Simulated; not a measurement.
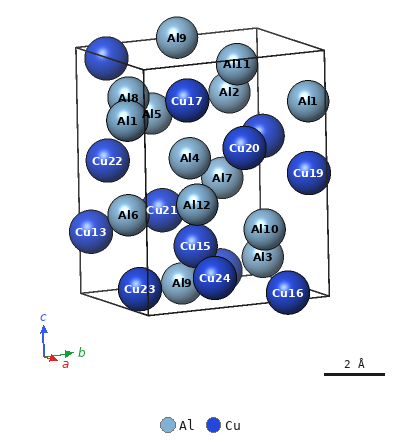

Figure 1. The starting structure (spheres-only view of the cell of the calculation, seen slightly off an axis; atoms are numbered from 1 in the order of the input).

## Run report: AlCu, geometry relaxation (part 1 of 2)

- system: AlCu (disordered cell, 24 atoms in the cell)
- method: DFT PBE, scalar-relativistic, plane waves, PAW

The run did not end well. It belongs to a series of runs on one base structure; here: the last frame of the dynamics, relaxed further on a centred mesh. Figures and captions count atoms from 1; the log counts them from 0 in places.

### The input
```yaml
crystal:
  lattice:
    - [6.491494824, 0.0541005213, -0.2043008752]
    - [0.0495185092, 6.4748422401, 0.2228451242]
    - [-0.2214151741, 0.2088373076, 8.2947525087]
  atoms:
    - { symbol: Al, position: [0.807160347, 0.9767340398, 0.7774450026] }
    - { symbol: Al, position: [0.1792187355, 0.7759005728, 0.7724332975] }
    - { symbol: Al, position: [0.3438409372, 0.880440036, 0.109895856] }
    - { symbol: Al, position: [0.4726255336, 0.4411027511, 0.5573778732] }
    - { symbol: Al, position: [0.0845566241, 0.3789259495, 0.7089681671] }
    - { symbol: Al, position: [0.4953830376, 0.0877930271, 0.3556472134] }
    - { symbol: Al, position: [0.1631990894, 0.7328582626, 0.426385981] }
    - { symbol: Al, position: [0.4183811626, 0.1295009515, 0.8243400243] }
    - { symbol: Al, position: [0.2446973783, 0.4687717124, 0.0252205176] }
    - { symbol: Al, position: [0.752798719, 0.7424015238, 0.2693178411] }
    - { symbol: Al, position: [0.618686718, 0.6578864431, 0.936280911] }
    - { symbol: Al, position: [0.8579358846, 0.3342339726, 0.4120892446] }
    - { symbol: Cu, position: [0.0460525557, 0.0460798796, 0.2510226017] }
    - { symbol: Cu, position: [0.0779522091, 0.138270955, 0.9517671012] }
    - { symbol: Cu, position: [0.5518676368, 0.4344225956, 0.2085559816] }
    - { symbol: Cu, position: [0.9791799152, 0.780226963, 0.0298703515] }
    - { symbol: Cu, position: [0.7303978872, 0.3382258448, 0.8238828736] }
    - { symbol: Cu, position: [0.4957251394, 0.8368771851, 0.6192651356] }
    - { symbol: Cu, position: [0.8362737287, 0.9619157406, 0.4890779696] }
    - { symbol: Cu, position: [0.8092458412, 0.6198809601, 0.6160051979] }
    - { symbol: Cu, position: [0.2152899008, 0.3795555448, 0.3276627791] }
    - { symbol: Cu, position: [0.200791246, 0.0886529543, 0.5512981567] }
    - { symbol: Cu, position: [0.6907569638, 0.0707220194, 0.0741893102] }
    - { symbol: Cu, position: [0.8962871344, 0.4097106441, 0.1112590071] }
  symmetry: { detect: false }
basis:
  ecutwfc: 420
kpoints:
  mp_grid: { grid: [3, 3, 3] }
hamiltonian:
  xc: pbe
scf:
  occupations: { method: gaussian, width: 0.1 }
  lower_state_search: "off"
output:
  forces: true
  stress: true
  eigenvalues: true
relax:
  adjacent_minimum: "off"
  f_tol: 0.04
  max_steps: 25
  cell: { stress_tol: 0.3 }
```

Run as:
```bash
dft run input.yaml --threads 2 --pin off --max-ram 5120MiB --backend cpu --events-out ev --progress --plain --runs-dir out
```

### What the program printed
```
Engine: dft, x86_64-unknown-linux-gnu
Pseudopotentials: kind: paw
Pseudopotential: Al, paw, valence charge 3, recommended cutoff 420 eV (normal), Al.paw
Pseudopotential: Cu, paw, valence charge 19, recommended cutoff 420 eV (normal), Cu.paw
Functional definition: PBE
  parameter kappa = 0.804
  parameter beta = 0.06672455060314922
  exchange = pbe_x(kappa = kappa, mu = beta*pi^2/3)
  correlation = pbe_c(beta = beta)
Crystal: 24 atoms, lattice volume = 348.018 Å³
Basis set: ecut = 420 eV, 6809 PW (Γ), exchange–correlation on 90×90×120 points (8 copies of the dense FFT grid, shifted against one another)
Bands: 159, of which v1, the nominal top of the filled ones, is band 132 counted from 1 (131 counted from 0)
Symmetry: 1 space group operations
k-points: 14 of 27 (time reversal used)
Non-local potential: Al, projectors of the file, l = 0: 2, l = 1: 2, l = 2: 1
Non-local potential: Cu, projectors of the file, l = 0: 3, l = 1: 2, l = 2: 3, l = 3: 1
PAW form: soft (Blöchl's): semilocal exchange-correlation on the pseudo side does not see the compensation charge
PAW one-centre angular grid: Al, 110 points (default); XC on 64 Gauss nodes
PAW one-centre angular grid: Cu, 590 points (default); XC on 64 Gauss nodes
Initial density: superposition of atomic densities (neutral atoms: chi_scale 0, normalization atom), corrected by the library's trained network
Initial wavefunctions: pseudopotential atomic-orbital guess
Functional: x = pbe(κ = 0.804, μ = 0.2195149727645171), c = pbe(β = 0.06672455060314922)
SCF iter   1: F=—  HF=-85953.880465 eV  |F-HF|=—  |Δ(HF+E_count)|=         —  Δρ=3.04e-3  dr2=3.87e-2  ethr=1.77e-3  ⟨swp⟩=5.7  Hψ=8544  notcnv=0  defer=86
preconditioner: auto → Kerker (q_TF=auto, 2.606 Å⁻¹)  [metal: Δε(μ)=0.021 eV  Ē_g=7.038 eV  σ=0.100 eV  W_gap=0.11  n_scr=108 (ndim 8)  ℏωp=25.8 eV  f_vac=0.000  D(μ)=6.69/eV (n_scr^D=36)]
SCF iter   2: F=—  HF=-85953.877907 eV  |F-HF|=—  |Δ(HF+E_count)|=   2.56e-3  Δρ=1.39e-3  dr2=1.30e-2  ethr=1.47e-5  ⟨swp⟩=2.0  Hψ=2603  notcnv=0  defer=94
SCF iter   3: F=—  HF=-85953.876591 eV  |F-HF|=—  |Δ(HF+E_count)|=   1.32e-3  Δρ=1.10e-3  dr2=5.77e-3  ethr=4.94e-6  ⟨swp⟩=2.0  Hψ=2970  notcnv=0  defer=94
SCF iter   4: F=—  HF=-85953.875611 eV  |F-HF|=—  |Δ(HF+E_count)|=   9.80e-4  Δρ=1.73e-4  dr2=3.26e-4  ethr=2.18e-6  ⟨swp⟩=2.0  Hψ=2923  notcnv=0  defer=94
SCF iter   5: F=—  HF=-85953.875566 eV  |F-HF|=—  |Δ(HF+E_count)|=   4.50e-5  Δρ=1.33e-4  dr2=6.63e-5  ethr=1.23e-7  ⟨swp⟩=2.0  Hψ=3090  notcnv=0  defer=94
SCF iter   6: F=—  HF=-85953.875493 eV  |F-HF|=—  |Δ(HF+E_count)|=   7.27e-5  Δρ=7.87e-5  dr2=1.57e-5  ethr=2.51e-8  ⟨swp⟩=2.0  Hψ=3005  notcnv=0  defer=94
SCF iter   7: F=—  HF=-85953.875491 eV  |F-HF|=—  |Δ(HF+E_count)|=   2.65e-6  Δρ=1.67e-5  dr2=1.78e-6  ethr=5.95e-9  ⟨swp⟩=2.0  Hψ=3000  notcnv=0  defer=94
SCF iter   8: F=—  HF=-85953.875491 eV  |F-HF|=—  |Δ(HF+E_count)|=   1.54e-7  Δρ=7.54e-6  dr2=2.49e-7  ethr=6.73e-10  ⟨swp⟩=2.0  Hψ=3027  notcnv=0  defer=94
SCF iter   9: F=-85953.875491 eV  HF=-85953.875491 eV  |F-HF|=9.63e-8  |Δ(HF+E_count)|=   2.05e-8  Δρ=5.11e-6  dr2=7.27e-8  ethr=3.79e-11  ⟨swp⟩=10.1  Hψ=9634  notcnv=0
SCF 1 converged in 9 iterations: F = -85953.875491 eV  dr2 = 7.27e-8
  greatest PAW one-centre occupation: 1.000 electrons in one spin orbital (limit 2), on the Cu atom at site 22 (counted from 0), in its partial waves of l = 0
relax step   1: F+E_penalty+E_count = -85953.87549056 eV  Δ(F+E_penalty+E_count) = +0.000e0 eV  max|allowed force component| = 1.599e-1 eV/Å  Δτ_max = 0.0000 Å  P = +0.155 GPa  Ω = 348.018 Å³  (9 SCF iters, dr2 threshold 1.00e-7 eV, accepted)
Crystal: 24 atoms, lattice volume = 348.006 Å³
Basis set: ecut = 420 eV, 6797 PW (Γ), exchange–correlation on 90×90×120 points (8 copies of the dense FFT grid, shifted against one another)
Initial density: handed on by an earlier stage of this run
Initial wavefunctions: those handed on with the density
iter 1 solved again at ethr=5.76e-6 eV; its pass at ethr=3.10e-3 eV (dr2=1.52e-2 eV) is discarded
SCF iter   1: F=—  HF=-85953.916669 eV  |F-HF|=—  |Δ(HF+E_count)|=         —  Δρ=1.93e-3  dr2=1.53e-2  ethr=5.76e-6  ⟨swp⟩=2.2  Hψ=9129  notcnv=0
preconditioner: auto → Kerker (q_TF=auto, 2.606 Å⁻¹)  [metal: Δε(μ)=0.020 eV  Ē_g=7.020 eV  σ=0.100 eV  W_gap=0.11  n_scr=108 (ndim 8)  ℏωp=25.8 eV  f_vac=0.000  D(μ)=6.20/eV (n_scr^D=32)]
SCF iter   2: F=—  HF=-85953.913459 eV  |F-HF|=—  |Δ(HF+E_count)|=   3.21e-3  Δρ=1.10e-3  dr2=6.48e-3  ethr=5.76e-6  ⟨swp⟩=1.0  Hψ=2226  notcnv=0
SCF iter   3: F=—  HF=-85953.911735 eV  |F-HF|=—  |Δ(HF+E_count)|=   1.72e-3  Δρ=4.68e-4  dr2=6.65e-4  ethr=2.45e-6  ⟨swp⟩=2.0  Hψ=3782  notcnv=0
SCF iter   4: F=—  HF=-85953.911483 eV  |F-HF|=—  |Δ(HF+E_count)|=   2.52e-4  Δρ=1.50e-4  dr2=1.86e-4  ethr=2.52e-7  ⟨swp⟩=2.0  Hψ=3617  notcnv=0
SCF iter   5: F=—  HF=-85953.911455 eV  |F-HF|=—  |Δ(HF+E_count)|=   2.87e-5  Δρ=5.35e-5  dr2=1.90e-5  ethr=7.05e-8  ⟨swp⟩=2.0  Hψ=2275  notcnv=0
SCF iter   6: F=—  HF=-85953.911452 eV  |F-HF|=—  |Δ(HF+E_count)|=   2.55e-6  Δρ=2.64e-5  dr2=2.21e-6  ethr=7.19e-9  ⟨swp⟩=2.2  Hψ=3206  notcnv=0
SCF iter   7: F=-85953.911451 eV  HF=-85953.911452 eV  |F-HF|=5.46e-7  |Δ(HF+E_count)|=   3.58e-7  Δρ=1.23e-5  dr2=5.08e-7  ethr=7.19e-10  ⟨swp⟩=7.0  Hψ=8753  notcnv=0
SCF 2 converged in 7 iterations: F = -85953.911451 eV  dr2 = 5.08e-7
relax step   2: F+E_penalty+E_count = -85953.91145118 eV  Δ(F+E_penalty+E_count) = -3.596e-2 eV  max|allowed force component| = 1.101e-1 eV/Å  Δτ_max = 0.0278 Å  P = +0.136 GPa  Ω = 348.006 Å³  energy of the carried Pulay correction = +5.667e-6 eV  (7 SCF iters, dr2 threshold 1.90e-6 eV, accepted)
[... from here on the SCF iterations and repeated set-up lines of each step are left out, up to the last step ...]
SCF 3 converged in 8 iterations: F = -85953.945416 eV  dr2 = 2.45e-7
relax step   3: F+E_penalty+E_count = -85953.94541641 eV  Δ(F+E_penalty+E_count) = -3.397e-2 eV  max|allowed force component| = 9.220e-2 eV/Å  Δτ_max = 0.0575 Å  P = -0.004 GPa  Ω = 348.628 Å³  energy of the carried Pulay correction = -2.824e-4 eV  (8 SCF iters, dr2 threshold 7.57e-7 eV, accepted)
SCF 4 converged in 9 iterations: F = -85953.992639 eV  dr2 = 4.45e-7
relax step   4: F+E_penalty+E_count = -85953.99263862 eV  Δ(F+E_penalty+E_count) = -4.722e-2 eV  max|allowed force component| = 1.071e-1 eV/Å  Δτ_max = 0.2000 Å  P = +0.023 GPa  Ω = 348.061 Å³  energy of the carried Pulay correction = -1.992e-5 eV  (9 SCF iters, dr2 threshold 5.31e-7 eV, accepted)
SCF 5 converged in 8 iterations: F = -85954.008997 eV  dr2 = 4.26e-7
relax step   5: F+E_penalty+E_count = -85954.00899729 eV  Δ(F+E_penalty+E_count) = -1.636e-2 eV  max|allowed force component| = 6.587e-2 eV/Å  Δτ_max = 0.0987 Å  P = +0.022 GPa  Ω = 347.844 Å³  energy of the carried Pulay correction = +8.058e-5 eV  (8 SCF iters, dr2 threshold 7.17e-7 eV, accepted)
SCF 6 converged in 11 iterations: F = -85954.020185 eV  dr2 = 4.43e-8
relax step   6: F+E_penalty+E_count = -85954.02018488 eV  Δ(F+E_penalty+E_count) = -1.119e-2 eV  max|allowed force component| = 1.240e-1 eV/Å  Δτ_max = 0.2000 Å  P = +0.259 GPa  Ω = 346.734 Å³  energy of the carried Pulay correction = +5.956e-4 eV  (11 SCF iters, dr2 threshold 2.71e-7 eV, accepted)
SCF 7 converged in 8 iterations: F = -85954.049325 eV  dr2 = 6.09e-7
relax step   7: F+E_penalty+E_count = -85954.04932452 eV  Δ(F+E_penalty+E_count) = -2.914e-2 eV  max|allowed force component| = 5.564e-2 eV/Å  Δτ_max = 0.2000 Å  P = -0.118 GPa  Ω = 348.401 Å³  energy of the carried Pulay correction = -1.774e-4 eV  (8 SCF iters, dr2 threshold 9.61e-7 eV, accepted)
SCF 8 converged in 8 iterations: F = -85954.057513 eV  dr2 = 6.03e-8
relax step   8: F+E_penalty+E_count = -85954.05751308 eV  Δ(F+E_penalty+E_count) = -8.189e-3 eV  max|allowed force component| = 6.233e-2 eV/Å  Δτ_max = 0.0320 Å  P = -0.135 GPa  Ω = 348.153 Å³  energy of the carried Pulay correction = -6.254e-5 eV  (8 SCF iters, dr2 threshold 1.16e-6 eV, accepted)
SCF 9 converged in 9 iterations: F = -85954.063251 eV  dr2 = 3.92e-8
relax step   9: F+E_penalty+E_count = -85954.06325057 eV  Δ(F+E_penalty+E_count) = -5.737e-3 eV  max|allowed force component| = 3.368e-2 eV/Å  Δτ_max = 0.0520 Å  P = +0.008 GPa  Ω = 347.549 Å³  energy of the carried Pulay correction = +2.172e-4 eV  (9 SCF iters, dr2 threshold 2.43e-7 eV, accepted)
SCF 10 converged in 11 iterations: F = -85954.064435 eV  dr2 = 1.75e-9
relax step  10: F+E_penalty+E_count = -85954.06443483 eV  Δ(F+E_penalty+E_count) = -1.184e-3 eV  max|allowed force component| = 6.476e-2 eV/Å  Δτ_max = 0.0565 Å  P = +0.046 GPa  Ω = 347.336 Å³  energy of the carried Pulay correction = +3.160e-4 eV  (11 SCF iters, accepted)
SCF 11 converged in 8 iterations: F = -85954.067274 eV  dr2 = 1.03e-7
relax step  11: F+E_penalty+E_count = -85954.06727355 eV  Δ(F+E_penalty+E_count) = -2.839e-3 eV  max|allowed force component| = 3.594e-2 eV/Å  Δτ_max = 0.0236 Å  P = +0.081 GPa  Ω = 347.052 Å³  energy of the carried Pulay correction = +4.480e-4 eV  (8 SCF iters, dr2 threshold 2.62e-7 eV, accepted)
SCF 12 converged in 9 iterations: F = -85954.070214 eV  dr2 = 7.80e-9
relax step  12: F+E_penalty+E_count = -85954.07021402 eV  Δ(F+E_penalty+E_count) = -2.940e-3 eV  max|allowed force component| = 2.434e-2 eV/Å  Δτ_max = 0.0426 Å  P = +0.019 GPa  Ω = 347.082 Å³  energy of the carried Pulay correction = +4.338e-4 eV  (9 SCF iters, accepted)
SCF 13 converged in 12 iterations: F = -85954.076408 eV  dr2 = 2.43e-9
relax step  13: F+E_penalty+E_count = -85954.07640813 eV  Δ(F+E_penalty+E_count) = -6.194e-3 eV  max|allowed force component| = 9.391e-2 eV/Å  Δτ_max = 0.1957 Å  P = -0.060 GPa  Ω = 346.617 Å³  energy of the carried Pulay correction = +6.502e-4 eV  (12 SCF iters, accepted)
SCF 14 converged in 8 iterations: F = -85954.087123 eV  dr2 = 7.05e-8
relax step  14: F+E_penalty+E_count = -85954.08712258 eV  Δ(F+E_penalty+E_count) = -1.071e-2 eV  max|allowed force component| = 1.025e-1 eV/Å  Δτ_max = 0.0266 Å  P = -0.185 GPa  Ω = 346.752 Å³  energy of the carried Pulay correction = +5.872e-4 eV  (8 SCF iters, dr2 threshold 5.51e-7 eV, accepted)
SCF 15 converged in 10 iterations: F = -85954.158479 eV  dr2 = 1.51e-7
relax step  15: F+E_penalty+E_count = -85954.15847945 eV  Δ(F+E_penalty+E_count) = -7.136e-2 eV  max|allowed force component| = 1.257e-1 eV/Å  Δτ_max = 0.2000 Å  P = -0.198 GPa  Ω = 345.482 Å³  energy of the carried Pulay correction = +1.179e-3 eV  (10 SCF iters, dr2 threshold 6.56e-7 eV, accepted)
Crystal: 24 atoms, lattice volume = 343.625 Å³
Basis set: ecut = 420 eV, 6719 PW (Γ), exchange–correlation on 90×90×120 points (8 copies of the dense FFT grid, shifted against one another)
iter 1 solved again at ethr=3.32e-4 eV; its pass at ethr=3.10e-3 eV (dr2=8.76e-1 eV) is discarded
SCF iter   1: F=—  HF=-85954.513549 eV  |F-HF|=—  |Δ(HF+E_count)|=         —  Δρ=1.96e-2  dr2=8.80e-1  ethr=3.32e-4  ⟨swp⟩=3.1  Hψ=9582  notcnv=0
preconditioner: auto → Kerker (q_TF=auto, 2.611 Å⁻¹)  [metal: Δε(μ)=0.018 eV  Ē_g=7.010 eV  σ=0.100 eV  W_gap=0.10  n_scr=108 (ndim 8)  ℏωp=26.0 eV  f_vac=0.000  D(μ)=6.63/eV (n_scr^D=36)]
SCF iter   2: F=—  HF=-85954.279130 eV  |F-HF|=—  |Δ(HF+E_count)|=   2.34e-1  Δρ=9.35e-3  dr2=2.33e-1  ethr=3.32e-4  ⟨swp⟩=3.0  Hψ=4182  notcnv=0
SCF iter   3: F=—  HF=-85954.197973 eV  |F-HF|=—  |Δ(HF+E_count)|=   8.12e-2  Δρ=5.07e-3  dr2=5.93e-2  ethr=8.82e-5  ⟨swp⟩=2.0  Hψ=4200  notcnv=0
SCF iter   4: F=—  HF=-85954.183230 eV  |F-HF|=—  |Δ(HF+E_count)|=   1.47e-2  Δρ=9.51e-4  dr2=3.05e-3  ethr=2.25e-5  ⟨swp⟩=2.0  Hψ=3833  notcnv=0
SCF iter   5: F=—  HF=-85954.183049 eV  |F-HF|=—  |Δ(HF+E_count)|=   1.81e-4  Δρ=3.23e-4  dr2=3.23e-4  ethr=1.15e-6  ⟨swp⟩=2.9  Hψ=3599  notcnv=0
SCF iter   6: F=—  HF=-85954.182814 eV  |F-HF|=—  |Δ(HF+E_count)|=   2.35e-4  Δρ=1.59e-4  dr2=1.02e-4  ethr=1.22e-7  ⟨swp⟩=2.0  Hψ=4032  notcnv=0
SCF iter   7: F=—  HF=-85954.182800 eV  |F-HF|=—  |Δ(HF+E_count)|=   1.43e-5  Δρ=4.37e-5  dr2=1.48e-5  ethr=3.87e-8  ⟨swp⟩=2.1  Hψ=3558  notcnv=0
SCF iter   8: F=—  HF=-85954.182798 eV  |F-HF|=—  |Δ(HF+E_count)|=   1.61e-6  Δρ=2.19e-5  dr2=2.77e-6  ethr=5.62e-9  ⟨swp⟩=3.0  Hψ=4043  notcnv=0
SCF iter   9: F=-85954.182797 eV  HF=-85954.182798 eV  |F-HF|=9.41e-7  |Δ(HF+E_count)|=   3.65e-7  Δρ=1.39e-5  dr2=7.37e-7  ethr=3.74e-10  ⟨swp⟩=7.2  Hψ=9423  notcnv=0
SCF 16 converged in 9 iterations: F = -85954.182797 eV  dr2 = 7.37e-7
relax step  16: F+E_penalty+E_count = -85954.18279711 eV  Δ(F+E_penalty+E_count) = -2.432e-2 eV  max|allowed force component| = 4.640e-1 eV/Å  Δτ_max = 0.1907 Å  P = +0.288 GPa  Ω = 343.625 Å³  energy of the carried Pulay correction = +2.047e-3 eV  (9 SCF iters, dr2 threshold 9.88e-7 eV, accepted)
Crystal: 24 atoms, lattice volume = 343.954 Å³
Basis set: ecut = 420 eV, 6713 PW (Γ), exchange–correlation on 90×90×120 points (8 copies of the dense FFT grid, shifted against one another)
iter 1 solved again at ethr=9.03e-5 eV; its pass at ethr=3.10e-3 eV (dr2=2.38e-1 eV) is discarded
SCF iter   1: F=—  HF=-85954.423915 eV  |F-HF|=—  |Δ(HF+E_count)|=         —  Δρ=9.98e-3  dr2=2.44e-1  ethr=9.03e-5  ⟨swp⟩=2.9  Hψ=9305  notcnv=0
preconditioner: auto → Kerker (q_TF=auto, 2.611 Å⁻¹)  [metal: Δε(μ)=0.030 eV  Ē_g=7.068 eV  σ=0.100 eV  W_gap=0.17  n_scr=106 (ndim 8)  ℏωp=26.0 eV  f_vac=0.000  D(μ)=6.31/eV (n_scr^D=32)]
SCF iter   2: F=—  HF=-85954.352778 eV  |F-HF|=—  |Δ(HF+E_count)|=   7.11e-2  Δρ=5.44e-3  dr2=8.57e-2  ethr=9.03e-5  ⟨swp⟩=1.0  Hψ=2226  notcnv=0
SCF iter   3: F=—  HF=-85954.323072 eV  |F-HF|=—  |Δ(HF+E_count)|=   2.97e-2  Δρ=2.53e-3  dr2=1.41e-2  ethr=3.25e-5  ⟨swp⟩=2.0  Hψ=3993  notcnv=0
```

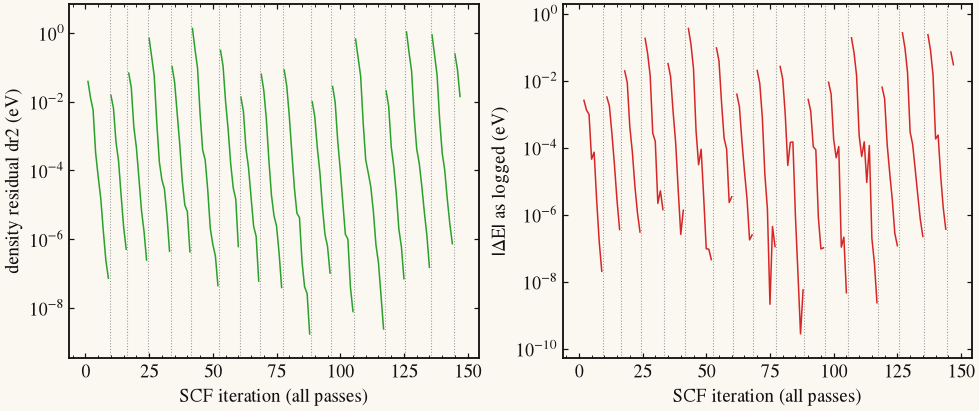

Figure 2. Convergence of the self-consistent field: density residual dr2 and size of the energy change against the SCF iteration. Dotted lines part the SCF passes that the log prints in full.

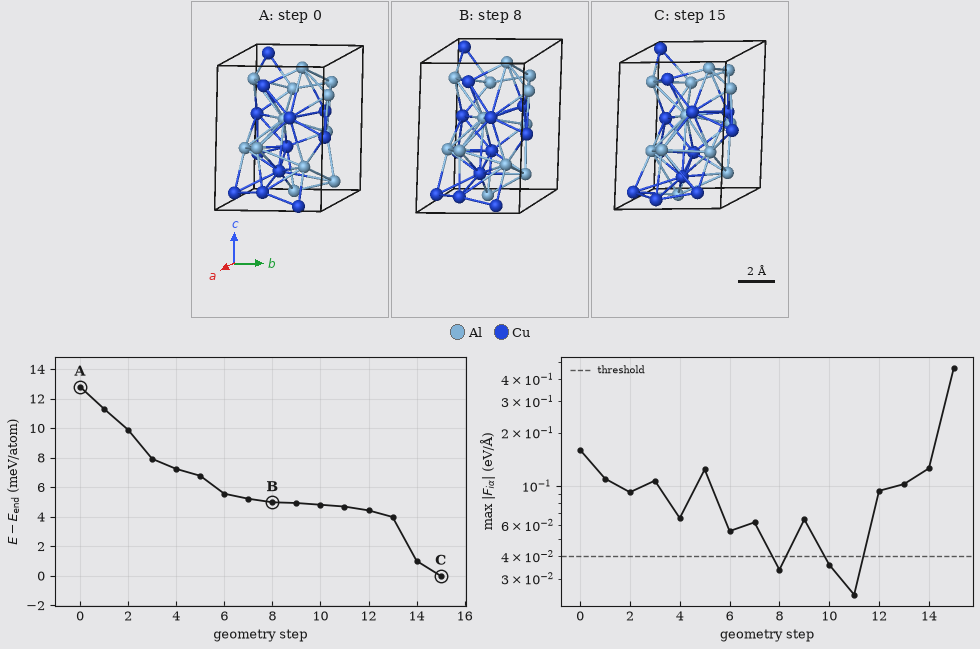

Figure 3. Frames of the relaxation (ball-and-stick view of the cell of the calculation, seen slightly off an axis) above the curves, on which the letters mark them (the first geometry is step 0 here and step 1 in the log).

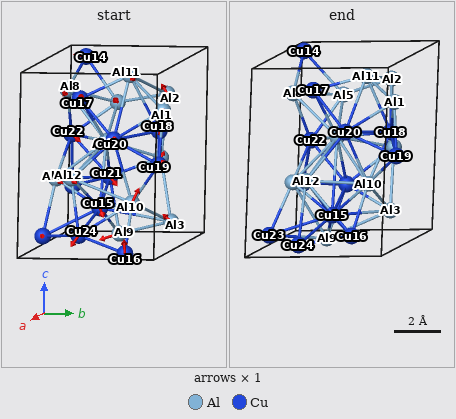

Figure 4. Before (left) and after (right) the relaxation, at one scale (ball-and-stick view of the cell of the calculation, seen slightly off an axis). The red arrows give the displacements (without the part carried along by the change of the cell), at true length. The run was cut off at its time limit before the relaxation converged, so the last structure is only a point on the way. The atom that moves furthest relative to the cell is Al9 (0.99 Å). By element the largest moves are Al 0.99 Å, Cu 0.75 Å. The volume changes by −1.3 %, with a 6.495 → 6.341 Å (−2.4 %), b 6.479 → 6.455 Å (−0.4 %), c 8.300 → 8.451 Å (+1.8 %), α 86.6° → 84.3°, β 93.3° → 93.2°, γ 89.1° → 90.5°. Among the contacts that change: Cu15–Cu16 3.897 → 2.471 Å, Al10–Cu24 2.766 → 4.106 Å, Al9–Cu16 2.638 → 3.882 Å, Al3–Cu21 3.749 → 2.506 Å. New bonds form: Al10–Cu18 (3.51 → 2.62 Å), Al3–Cu21 (3.75 → 2.51 Å), Al9–Cu17 (3.76 → 2.63 Å), Al9–Cu23 (3.84 → 2.85 Å). Bonds break: Al10–Cu24 (2.77 → 4.11 Å), Al2–Cu22 (2.66 → 3.79 Å), Al9–Cu16 (2.64 → 3.88 Å). Over 15 geometry steps the energy falls by 12.8 meV per atom. The largest force component goes from 0.16 to 0.46 eV/Å. Pressure: 0.16 GPa at the start and 0.29 GPa at the end. (Atoms are counted from 1 in the order of the input.)

```
Step cancelled. What follows is not a result of the run: it is the report of the last solve that finished, which converged after 9 SCF iterations.
Free energy (F): -85954.182797 eV
Harris-Foulkes:  -85954.182798 eV  (|F-HF|=9.41e-7)
Internal energy: -85954.150770 eV  (E = F + TS)
E sigma→0 (E₀):  -85954.166784 eV
Entropy (-TS):   -0.032027 eV (-1.334 meV/atom)
Fermi energy:    11.597907 eV
--- Per-component energies (eV) ---
  E_band       = -5399.570637
  E_kinetic    = 3873.739471
  E_local      = -70959.831152  (includes V_loc(G=0)·N_el)
  E_nonlocal   = 4771.701107
  E_hartree    = 32040.286679
  E_xc         = -1556.122084
  E_vxc        = -1740.609964  (∫ρ·V_xc dr)
  E_paw        = -25540.063978  (= ΣΔE_a)
  E_vpaw       = -5425.211964  (= ΣTr[D̂ρ^β])
  E_aug_tail   = 0.003402  (compensation charges beyond the density's cutoff)
  E_ewald      = -28583.864217
  E_smearing   = -0.032027  (= −TS)
  E_closure    = -0.000000  (closes the sum)
  Σ components = -85954.182797   (vs F -85954.182797, Δ=0.00e0)
```

Cost: the PBE cell relaxation behind this (24 atoms in its input) was stopped at its time limit after 7.4 min of wall time on 2 threads of AMD EPYC 9R45 (Zen 5), with a peak memory of 1.4 GiB. The host was shared with other jobs. The program was a development build.
